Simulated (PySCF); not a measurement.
## Single-point calculation of C2H3AlO

The run: single-point calculation of C2H3AlO. Method and program: RKS r2SCAN-D4/def2-TZVPP, density fitting (PySCF 2.14.0).

The geometry comes from this level: PBE0-D4/def2-TZVP.

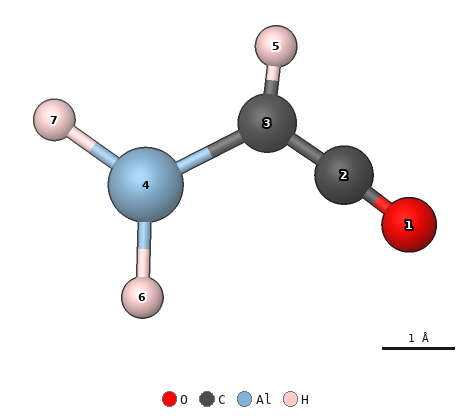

The input geometry (ball-and-stick view, seen on its broad side; atoms are numbered from 1 in the order of the input). Sticks mark near contacts.

Input file:
```python
import json, numpy as np
from pyscf import gto, scf, dft, mp, cc
EV, BOHR = 27.211386245988, 0.529177210903
mol = gto.M(atom="""
O -0.542743 -1.947037 1.632065
C 0.023393 -1.280417 0.877477
C 0.606953 -0.481113 0.021101
Al -0.328598 1.071153 -0.590768
H 1.607675 -0.739323 -0.306333
H -1.785844 1.335051 -0.035462
H 0.405711 2.015704 -1.625139
""", basis="def2-tzvpp", charge=0, spin=0, max_memory=4335, verbose=0)
def mean_field(mol, dm=None):
    mf = dft.RKS(mol, xc="r2scan").density_fit()
    mf.conv_tol = 1e-9; mf.grids.level = 4
    mf.kernel(dm0=dm)
    if not mf.converged: mf = mf.newton().run(mf.mo_coeff, mf.mo_occ)
    assert mf.converged
    return mf
def d4(mol):
    from pyscf.dispersion.dftd4 import DFTD4Dispersion
    real = gto.M(atom=[(mol.atom_pure_symbol(i), mol.atom_coord(i)) for i in range(7)], unit='B', charge=mol.charge, spin=None, basis='def2-svp', verbose=0)
    r = DFTD4Dispersion(real, xc="r2scan", atm=True).get_dispersion(grad=True); return r["energy"], r["gradient"]
def energy_and_gradient(mol, dm=None):
    mf = mean_field(mol, dm); e, g = d4(mol)
    return mf, (mf.e_tot + e) * EV, (mf.nuc_grad_method().kernel()[:7] + g) * EV / BOHR
out = {}
mf = mean_field(mol); e = d4(mol)[0]
out.update(energy=(mf.e_tot + e) * EV, converged=True, dispersion=e * EV)
out['s2'] = mf.spin_square()[0]; out['nelec'] = mol.nelec
print(f"Total energy {out['energy']:.6f} eV, <S^2> {out['s2']:.4f}")
json.dump(out, open("out.json", "w"), default=float)
```

Hardware: 2 threads of Arm Neoverse V1, 23 GiB of memory available, shared host.

Launch command:
```bash
OMP_NUM_THREADS=2 python run.py
```

What the program printed:
```
Total energy -10764.976149 eV, <S^2> 0.0000
```

Summary:

- outcome: converged
- total energy: −10764.9761 eV
- dispersion energy: −0.0278 eV
- wall time: 41 s (CPU time 79 s)
- peak memory: 0.67 GiB
